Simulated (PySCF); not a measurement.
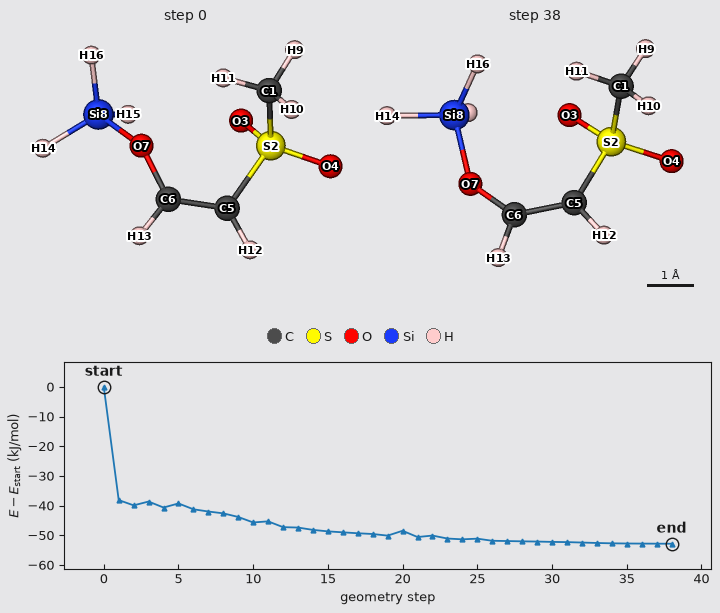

First and last geometry of a relaxation of C3H8O3SSi, with the history of the run. The picture is a ball-and-stick view, seen at a tilt.

The start comes from GFN2-xTB. Its atoms were then displaced at random by about 0.01 Å.

Level of theory: PBE0-D3(BJ)/def2-SVP geometry optimisation, gas phase in PySCF 2.14.0, density-fitted response routines. 

**What do the curves and the structures tell?**

It converged. The atom that moves furthest after the best rigid fit is O7 (1.11 Å). Largest moves by element: O 1.11 Å, H 0.84 Å, C 0.38 Å, S 0.22 Å, Si 0.19 Å. Near-neighbour distances that change, for instance: O3–Si8 3.221 → 2.563 Å, O7–Si8 1.644 → 1.711 Å, Si8–H14 1.436 → 1.494 Å, S2–C5 1.797 → 1.742 Å. Among the angles between lasting bonds that change: O7–Si8–H16 96.9° → 111.8°, O7–Si8–H14 107.3° → 98.9°, C5–C6–O7 123.4° → 131.3°. Among other motions, groups turn about O7–Si8 by about 135°, C6–O7 by about 110°, S2–C5 by about 35°. After 38 geometry steps the energy has fallen by 52.8 kJ/mol. The run took 7.2 min on 1 thread of Arm Neoverse V2, on a shared host.

```csv
step,"E − E(0), kJ/mol"
0,0.00
1,-38.14
2,-39.92
3,-38.63
4,-40.65
5,-39.27
6,-41.24
7,-41.99
8,-42.61
9,-43.82
10,-45.68
11,-45.31
13,-47.39
14,-48.18
16,-49.00
17,-49.31
19,-50.11
20,-48.48
22,-50.09
23,-51.09
25,-51.14
26,-51.84
28,-52.03
29,-52.11
31,-52.30
32,-52.44
34,-52.70
35,-52.76
37,-52.82
38,-52.84
```
